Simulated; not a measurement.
# Run report: AlH2F2, geometry relaxation

System: AlH2F2, multiplicity 2.
Method: UKS r2SCAN-D4/6-31G*.

The input holds or restrains some coordinates. It belongs to a series of runs on one base structure; here: pulled along the bonds that form and break, towards end A. Figures and captions count atoms from 1; the log counts them from 0 in places.

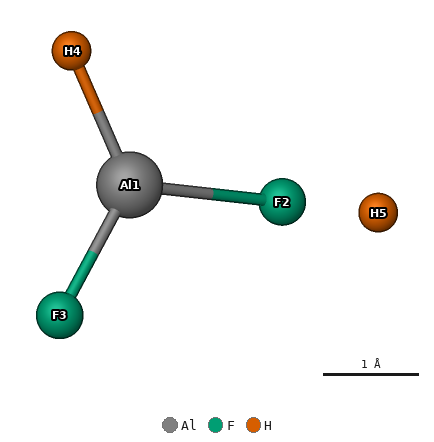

The input geometry (ball-and-stick view, seen at an oblique angle; atoms are numbered from 1 in the order of the input). Sticks mark near contacts. Bond lengths as drawn: Al–F 1.69 to 1.94 Å and Al–H 1.56 Å.

Input
```yaml
crystal:
  periodic: [false, false, false]
  atoms:
    - { symbol: Al, position_ang: [0.0, 0.0, 0.0] }
    - { symbol: F, position_ang: [0.0, 0.0, 1.94] }
    - { symbol: F, position_ang: [1.4635, 0.0, -0.845] }
    - { symbol: H, position_ang: [-1.351, 0.0, -0.78] }
    - { symbol: H, position_ang: [0.0, 0.0, 3.16] }
magnetization:
  spin_polarized: true
  initial_magnetization: 1
basis:
  gaussian: { orbitals: "6-31G*" }
hamiltonian:
  xc: r2scan
  dispersion: d4
relax:
  f_tol: 0.15
  max_steps: 25
  restrain:
    - { distance: [1, 4], at: 2.12, k: 30.0 }
    - { distance: [0, 1], at: 1.69, k: 30.0 }
```

Machine: 1 thread of Arm Neoverse V1, 24 GiB of memory available, shared host.

Launched with:
```bash
dft run input.yaml --threads 1 --pin off --max-ram 2048MiB --backend cpu --events-out ev --progress --plain --runs-dir out
```

Output
```
The last accepted step is kept in [file] (removed where the run ends without a failure and the disk answers)
Engine: dft, aarch64-unknown-linux-gnu
Functional definition: r2SCAN
  parameter k0 = 0.174
  parameter k1 = 0.065
  parameter a1 = 4.9479
  exchange = r2scan_x(k0 = k0, k1 = k1, a1 = a1)
  correlation = r2scan_c
552 factors; their error is unknown
mean field evaluation 1: about -12055.9292 eV, gradient 3.0e1 eV
mean field evaluation 2: about -12043.3741 eV, gradient 6.9e1 eV
mean field evaluation 4: about -12059.0686 eV, gradient 3.9e0 eV
mean field evaluation 8: about -12059.1202 eV, gradient 1.2e-1 eV
mean field evaluation 16: about -12059.0991 eV, gradient 1.7e-5 eV
mean field -12059.09910537 eV, -443.1637181714 hartree, gradient 1.7e-5 eV, S^2 0.757587; 0 other end points of the search recorded, 0 dependent functions left out
the calculation of the forces begins
reference -12059.09912396 eV, -443.1637188547 hartree; 17, 16 occupied and 36, 37 virtual orbitals, 552 factors
relax step   1: F+E_penalty+E_count = -12059.11079656 eV  Δ(F+E_penalty+E_count) = +0.000e0 eV  max|allowed force component| = 2.722e0 eV/Å  E_restraint = 13.08750000 eV  max|allowed force component, restraints' pulls added| = 3.722e1 eV/Å  Δτ_max = 0.0000 Å  (34 SCF iters, accepted)
  distance F 1 - H 4 = 1.2200 Å
  distance Al 0 - F 1 = 1.9400 Å
these checks for a lower state are left out or cut short: starts, cluster_reference, orbital_swaps, neighbouring_geometries, increment
552 factors; their error is unknown
mean field -12060.08825631 eV, -443.2000687980 hartree, gradient 2.5e-5 eV, S^2 0.751241; 0 other end points of the search recorded, 0 dependent functions left out
the calculation of the forces begins
reference -12060.08827541 eV, -443.2000695000 hartree; 17, 16 occupied and 36, 37 virtual orbitals, 552 factors
relax step   2: F+E_penalty+E_count = -12060.10075776 eV  Δ(F+E_penalty+E_count) = -9.900e-1 eV  max|allowed force component| = 3.615e0 eV/Å  E_restraint = 4.31877885 eV  max|allowed force component, restraints' pulls added| = 2.194e1 eV/Å  Δτ_max = 0.1910 Å  (36 SCF iters, accepted)
  distance F 1 - H 4 = 1.5894 Å
  distance Al 0 - F 1 = 1.7702 Å
these checks for a lower state are left out or cut short: starts, cluster_reference, orbital_swaps, neighbouring_geometries, increment
552 factors; their error is unknown
mean field evaluation 32: about -12060.5449 eV, gradient 3.6e-3 eV
mean field -12060.52826350 eV, -443.2162387641 hartree, gradient 8.0e-6 eV, S^2 0.750310; 0 other end points of the search recorded, 0 dependent functions left out
the calculation of the forces begins
reference -12060.52828262 eV, -443.2162394665 hartree; 17, 16 occupied and 36, 37 virtual orbitals, 552 factors
relax step   3: F+E_penalty+E_count = -12060.54078517 eV  Δ(F+E_penalty+E_count) = -4.400e-1 eV  max|allowed force component| = 1.653e0 eV/Å  E_restraint = 0.44069058 eV  max|allowed force component, restraints' pulls added| = 4.855e0 eV/Å  Δτ_max = 0.1949 Å  (35 SCF iters, accepted)
  distance F 1 - H 4 = 1.9729 Å
  distance Al 0 - F 1 = 1.6020 Å
these checks for a lower state are left out or cut short: starts, cluster_reference, orbital_swaps, neighbouring_geometries, increment
552 factors; their error is unknown
mean field -12060.61564337 eV, -443.2194499151 hartree, gradient 1.1e-5 eV, S^2 0.750195; 0 other end points of the search recorded, 0 dependent functions left out
the calculation of the forces begins
reference -12060.61566274 eV, -443.2194506267 hartree; 17, 16 occupied and 36, 37 virtual orbitals, 552 factors
relax step   4: F+E_penalty+E_count = -12060.62794595 eV  Δ(F+E_penalty+E_count) = -8.716e-2 eV  max|allowed force component| = 8.498e-1 eV/Å  E_restraint = 0.00635838 eV  max|allowed force component, restraints' pulls added| = 1.357e-1 eV/Å  Δτ_max = 0.1651 Å  (30 SCF iters, accepted)
  distance F 1 - H 4 = 2.1236 Å
  distance Al 0 - F 1 = 1.6697 Å
```

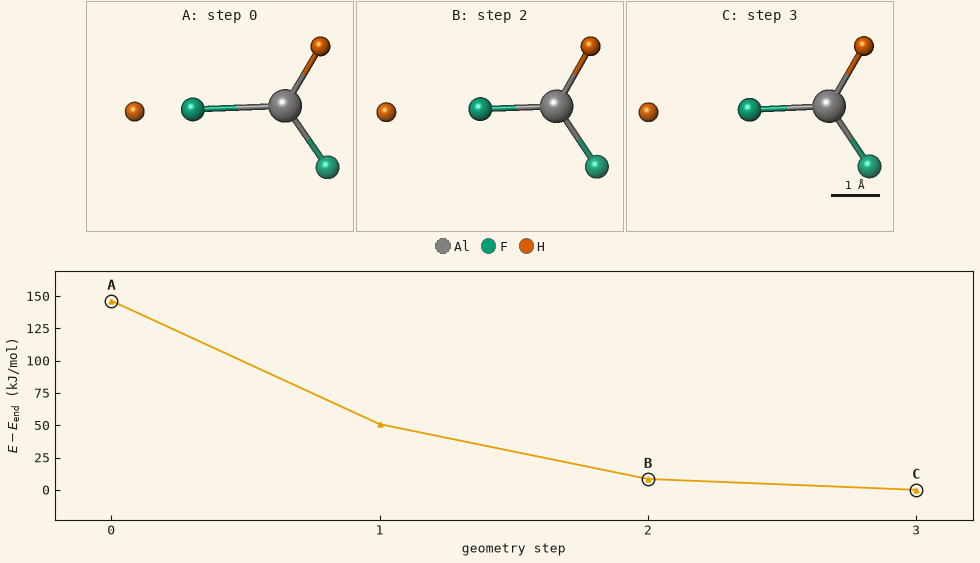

Frames of the restrained relaxation (ball-and-stick view, seen at a tilt) above the curves, on which the letters mark them (the first geometry is step 0 here and step 1 in the log).

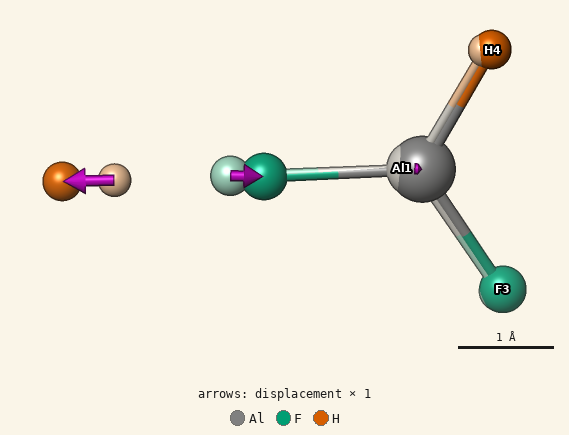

Start (faint) and end (solid) with the displacements as pink arrows, at true length (ball-and-stick view, seen at a tilt). The two geometries are laid on each other by the best rigid fit. The atom that moves furthest after the best rigid fit is H5 (0.55 Å). Largest moves by element: H 0.55 Å, F 0.35 Å, Al 0.08 Å. Among the contacts that change: Al1–F2 1.940 → 1.670 Å, Al1–F3 1.690 → 1.646 Å, Al1–H4 1.560 → 1.568 Å. After 3 geometry steps the energy has fallen by 146.4 kJ/mol. Largest force component: 2.7 eV/Å at the start, 0.85 eV/Å at the end. (Atoms are counted from 1 in the order of the input.)

```
552 factors; their error is unknown
mean field -12060.61564337 eV, -443.2194499151 hartree, gradient 1.1e-5 eV, S^2 0.750195; 1 other end points of the search recorded, 0 dependent functions left out
the calculation of the forces begins
reference -12060.61566274 eV, -443.2194506267 hartree; 17, 16 occupied and 36, 37 virtual orbitals, 552 factors
Total energy: -12060.62796531 eV, -443.2199027380 hartree
Atom 0 at     0.008228     0.000000    -0.082100 Å, force    -0.054585     0.000000     0.569657 eV/Å
Atom 1 at     0.023928    -0.000000     1.587553 Å, force     0.061331    -0.000000    -0.849817 eV/Å
Atom 2 at     1.443764     0.000000    -0.887715 Å, force    -0.000309    -0.000000     0.058700 eV/Å
Atom 3 at    -1.356360     0.000000    -0.853655 Å, force    -0.004131    -0.000000    -0.021903 eV/Å
Atom 4 at    -0.007061     0.000000     3.710917 Å, force    -0.002306     0.000000     0.243364 eV/Å
Dipole moment:    -0.198548     0.000000    -0.175141 e Å
```

Trajectory as extended XYZ (Å, eV, eV/Å), 4 frames, from step=1 to step=4
```
5
Properties=species:S:1:pos:R:3:forces:R:3 step=1 energy=-12059.11080
Al    0.0000    0.0000    0.0000    1.1874   0.0000   1.3195
F     0.0000    0.0000    1.9400    0.0921   0.0000  -2.7222
F     1.4635    0.0000   -0.8450   -0.8833   0.0000   0.5463
H    -1.3510    0.0000   -0.7800   -0.3746   0.0000  -0.2586
H     0.0000    0.0000    3.1600   -0.0217   0.0000   1.1149
5
Properties=species:S:1:pos:R:3:forces:R:3 step=2 energy=-12060.10076
Al    0.0071    0.0000   -0.0087    0.6153   0.0000   1.7056
F     0.0031    0.0000    1.7615    0.1244   0.0000  -3.6153
F     1.4604    0.0000   -0.8426   -0.7629   0.0000   0.5948
H    -1.3576    0.0000   -0.7863    0.0251   0.0000   0.0284
H    -0.0006    0.0000    3.3510   -0.0020   0.0000   1.2865
5
Properties=species:S:1:pos:R:3:forces:R:3 step=3 energy=-12060.54078
Al    0.0104    0.0000   -0.0290    0.0358   0.0000  -1.6527
F     0.0084    0.0000    1.5730    0.1045   0.0000   1.3040
F     1.4498    0.0000   -0.8314   -0.0406   0.0000   0.0553
H    -1.3543    0.0000   -0.7835   -0.0996   0.0000  -0.1489
H    -0.0019    0.0000    3.5459   -0.0001   0.0000   0.4423
5
Properties=species:S:1:pos:R:3:forces:R:3 step=4 energy=-12060.62795
Al    0.0082    0.0000   -0.0821   -0.0546   0.0000   0.5697
F     0.0239    0.0000    1.5876    0.0613   0.0000  -0.8498
F     1.4438    0.0000   -0.8877   -0.0003   0.0000   0.0587
H    -1.3564    0.0000   -0.8537   -0.0041   0.0000  -0.0219
H    -0.0071    0.0000    3.7109   -0.0023   0.0000   0.2434
```

Summary

| quantity | value |
| --- | --- |
| outcome | converged under the restraints of the input |
| total energy | −12060.6280 eV |
| mean-field energy | −12060.6157 eV |
| ⟨S²⟩ | 0.750 |
| largest force (length of the vector) at the end, held atoms and coordinates included | 0.852 eV/Å |
| wall time | 23 s |
| peak memory | 0.16 GiB |
